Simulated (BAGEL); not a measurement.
# C2F3 (trifluorovinyl radical) at UHF/aug-cc-pVDZ (density fitting with cc-pvqz-jkfit)

What is the vertical ionisation energy of C2F3 (trifluorovinyl radical) at UHF/aug-cc-pVDZ (density fitting with cc-pvqz-jkfit)? 

The calculation is run with BAGEL 1.2.2.

2 further runs of the same task are left out: 2 set aside as unsound or not needed.

**1. The system as given**

The species is C2F3 (5 atoms), meant as a doublet with charge 0. As SMILES, `F[C]=C(F)F`. The coordinates come from a PBE0-D4/def2-TZVP relaxation.

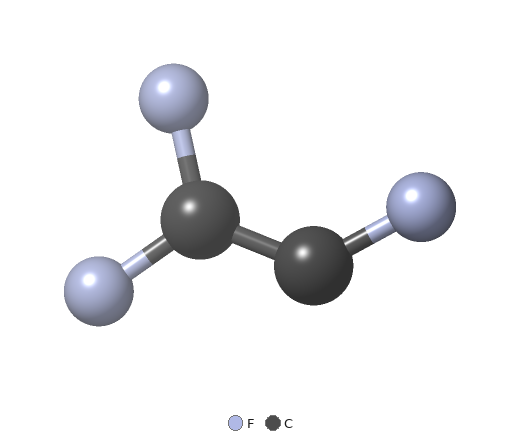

The structure, seen from a chosen angle (fluorine light blue, carbon dark grey).

**2. The energy at UHF/aug-cc-pVDZ (density fitting with cc-pvqz-jkfit)**

The input, calc.json:

```json
{ "bagel": [

{
  "title": "molecule",
  "basis": "aug-cc-pvdz.json",
  "df_basis": "cc-pvqz-jkfit",
  "angstrom": true,
  "geometry": [
    { "atom": "F", "xyz": [       0.577720,      -1.033470,       1.511080 ] },
    { "atom": "C", "xyz": [       0.506940,       0.038840,       0.785720 ] },
    { "atom": "C", "xyz": [      -0.126500,       0.247860,      -0.343200 ] },
    { "atom": "F", "xyz": [      -0.848620,      -0.650470,      -0.980670 ] },
    { "atom": "F", "xyz": [      -0.109540,       1.397240,      -0.972920 ] }
  ]
},

{ "title": "uhf", "nopen": 1 },

{ "title": "print", "file": "orbitals.molden", "orbitals": true }

]}
```

The basis set aug-cc-pVDZ is read from a file made from the Basis Set Exchange's data (not shown).

On the command line:

```sh
$ BAGEL_NUM_THREADS=1 BAGEL calc.json > calc.out
```

What it wrote:

```text
* using 1 threads per process

  ===============================================================
  ===============================================================

  *** Geometry ***

  { "atom" : "F", "xyz" : [      1.091733,     -1.952975,      2.855527 ] },
  { "atom" : "C", "xyz" : [      0.957978,      0.073397,      1.484796 ] },
  { "atom" : "C", "xyz" : [     -0.239050,      0.468388,     -0.648554 ] },
  { "atom" : "F", "xyz" : [     -1.603659,     -1.229210,     -1.853198 ] },
  { "atom" : "F", "xyz" : [     -0.207001,      2.640401,     -1.838552 ] },

  Number of auxiliary basis functions:      530

  Since a DF basis is specified, we compute 2- and 3-index integrals:
    o Being stored without compression. Storage requirement is 0.056 GB

  Number of basis functions:      115
  Number of electrons      :       39

    * METHOD: MOLECULE                             0.18

  *** Open-shell HF ***

  === Nuclear Repulsion ===
   163.4039437925

      * DIIS with orbital gradients will be used.

  === UHF iteration (aug-cc-pvdz.json) ===
      0       -373.67458092          0.02920759           0.11
      1       -373.84990591          0.02430100           0.10
      2       -373.91673602          0.01466279           0.10
      3       -373.96349094          0.00133055           0.10
      4       -373.96507354          0.00045862           0.11
      5       -373.96567631          0.00024060           0.11
      6       -373.96647433          0.00012576           0.11
      7       -373.96717338          0.00010121           0.11
      8       -373.96771455          0.00008797           0.11
      9       -373.96863336          0.00007341           0.11
     10       -373.96885504          0.00005517           0.11
     11       -373.96907708          0.00003348           0.11
     12       -373.96907911          0.00001954           0.11
     13       -373.96908062          0.00000434           0.11
     14       -373.96908079          0.00000171           0.10
     15       -373.96908085          0.00000048           0.10
     16       -373.96908086          0.00000035           0.10
     17       -373.96908086          0.00000021           0.11
     18       -373.96908087          0.00000015           0.11
     19       -373.96908087          0.00000010           0.11
     20       -373.96908087          0.00000004           0.11
     21       -373.96908087          0.00000002           0.11
     22       -373.96908087          0.00000001           0.11
    * SCF iteration converged.

    * S^2 (UHF) is 0.9372

    * Permanent dipole moment:
           (   -0.137430,    -0.114035,    -0.153867) a.u.

    * METHOD: UHF                                  2.53

    * METHOD: PRINT                                0.02

  ===============================================================
```

Wall time 3 s (1 thread of AMD EPYC 9R45 (Zen 5), shared host); peak memory 0.16 GiB.

**3. The singlet cation, same level**

The input, job.json:

```json
{ "bagel": [

{
  "title": "molecule",
  "basis": "aug-cc-pvdz.json",
  "df_basis": "cc-pvqz-jkfit",
  "angstrom": true,
  "geometry": [
    { "atom": "F", "xyz": [       0.577720,      -1.033470,       1.511080 ] },
    { "atom": "C", "xyz": [       0.506940,       0.038840,       0.785720 ] },
    { "atom": "C", "xyz": [      -0.126500,       0.247860,      -0.343200 ] },
    { "atom": "F", "xyz": [      -0.848620,      -0.650470,      -0.980670 ] },
    { "atom": "F", "xyz": [      -0.109540,       1.397240,      -0.972920 ] }
  ]
},

{
  "title": "hf",
  "charge": 1
},

{
  "title": "print",
  "file": "orbitals.molden",
  "orbitals": true
}

]}
```

The basis set aug-cc-pVDZ is read from a file made from the Basis Set Exchange's data (not shown).

On the command line:

```sh
$ BAGEL_NUM_THREADS=1 BAGEL job.json > job.out
```

What it wrote:

```text
* using 1 threads per process

  ===============================================================
  ===============================================================

  *** Geometry ***

  { "atom" : "F", "xyz" : [      1.091733,     -1.952975,      2.855527 ] },
  { "atom" : "C", "xyz" : [      0.957978,      0.073397,      1.484796 ] },
  { "atom" : "C", "xyz" : [     -0.239050,      0.468388,     -0.648554 ] },
  { "atom" : "F", "xyz" : [     -1.603659,     -1.229210,     -1.853198 ] },
  { "atom" : "F", "xyz" : [     -0.207001,      2.640401,     -1.838552 ] },

  Number of auxiliary basis functions:      530

  Since a DF basis is specified, we compute 2- and 3-index integrals:
    o Being stored without compression. Storage requirement is 0.056 GB

  Number of basis functions:      115
  Number of electrons      :       39

    * METHOD: MOLECULE                             0.18

  *** RHF ***

  === Nuclear Repulsion ===
   163.4039437925

      * DIIS with orbital gradients will be used.

  === RHF iteration (aug-cc-pvdz.json) ===
      0       -373.17444104          0.01984078           0.05
      1       -373.32354804          0.01756196           0.05
      2       -373.52064804          0.00170304           0.05
      3       -373.52445547          0.00074805           0.05
      4       -373.52512648          0.00029278           0.05
      5       -373.52530877          0.00008737           0.05
      6       -373.52532250          0.00002894           0.05
      7       -373.52532359          0.00001289           0.05
      8       -373.52532389          0.00000445           0.05
      9       -373.52532392          0.00000195           0.05
     10       -373.52532393          0.00000061           0.05
     11       -373.52532393          0.00000024           0.05
     12       -373.52532393          0.00000015           0.05
     13       -373.52532393          0.00000009           0.05
     14       -373.52532393          0.00000008           0.05
     15       -373.52532393          0.00000008           0.05
     16       -373.52532393          0.00000008           0.05
     17       -373.52532393          0.00000007           0.05
     18       -373.52532393          0.00000005           0.05
     19       -373.52532393          0.00000002           0.05
     20       -373.52532393          0.00000001           0.05
    * SCF iteration converged.

    * Permanent dipole moment:
           (   -0.759204,    -0.283073,    -1.047440) a.u.

    * METHOD: HF                                   1.15

    * METHOD: PRINT                                0.02

  ===============================================================
```

Wall time 1.5 s (1 thread of AMD EPYC 9R45 (Zen 5), shared host); peak memory 0.16 GiB.

**4. Summary of results**

Level: UHF/aug-cc-pVDZ (density fitting with cc-pvqz-jkfit).

```
                                          quantity          value
                        doublet C2F3: total energy  -373.96908 Eh
                       doublet C2F3: dipole moment         0.60 D
                                doublet C2F3: ⟨S²⟩          0.937
                      singlet cation: total energy  -373.52532 Eh
                       singlet cation: HOMO energy      -20.01 eV
                       singlet cation: LUMO energy       -9.92 eV
                     singlet cation: HOMO–LUMO gap       10.10 eV
vertical ionisation energy (to the singlet cation)      12.075 eV
```

In words: Removing an electron at fixed nuclei costs 12.08 eV (1165 kJ/mol). Only the singlet of the ionised species was computed; a triplet could lie lower. ⟨S²⟩ (doublet C2F3) is 0.94 where a pure doublet has 0.75: the reference is spin-contaminated.
